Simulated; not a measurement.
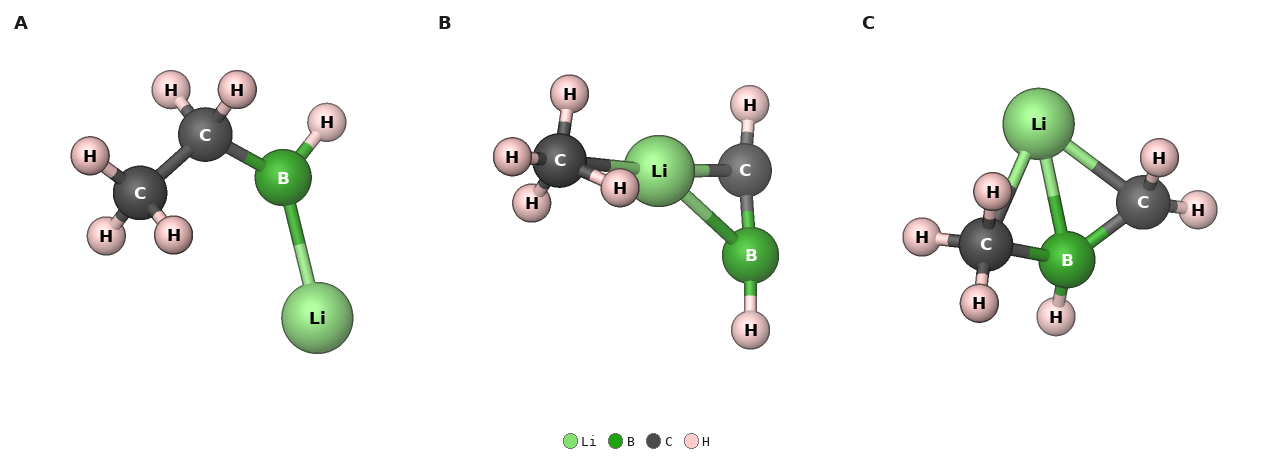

3 stationary structures of one formula. Geometries: PBE0-D4/def2-TZVP. Electronic energies: ωB97M-V/def2-TZVPP, without zero-point energy. No frequency run is at hand to confirm each as a minimum. Each is one conformer, not always the lowest.

Question: Which is lowest in energy, and by how much?

Answer: C is lowest; B lies 145.6 kJ/mol above it, A lies 189.9 kJ/mol above it.

Timing: 3 timed runs behind this (wB97M-V/def2-TZVPP; inputs of 10 atoms) took 9.5 to 11 s of wall time each, on 2 threads of Arm Neoverse V1. The hosts were shared with other jobs. The program was a development build.
